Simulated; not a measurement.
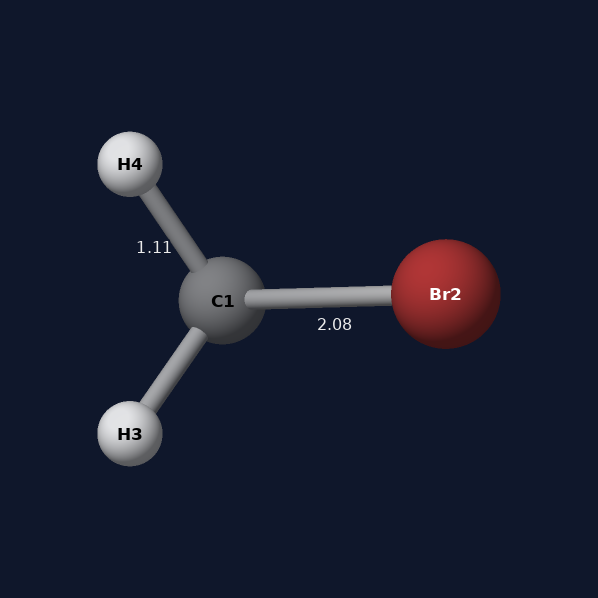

The numbers beside the sticks are distances in Å. Sticks don't show bond order. Charge −1, singlet. The geometry was computed by an optimisation with PBE0-D4/def2-TZVPD. No frequency run is at hand to confirm it as a minimum.

Assign a bond order to each marked bond.

Answer. C1–Br2 single; C1–H4 single. This is one Lewis structure.

Give the structure as SMILES.

Answer. [CH2-]Br

The PBE0-D4/def2-TZVPD relaxation behind this (4 atoms in its input) took 11 s of wall time on 2 threads of Arm Neoverse V2. The host was shared, so the time is rough. The program was a development build.
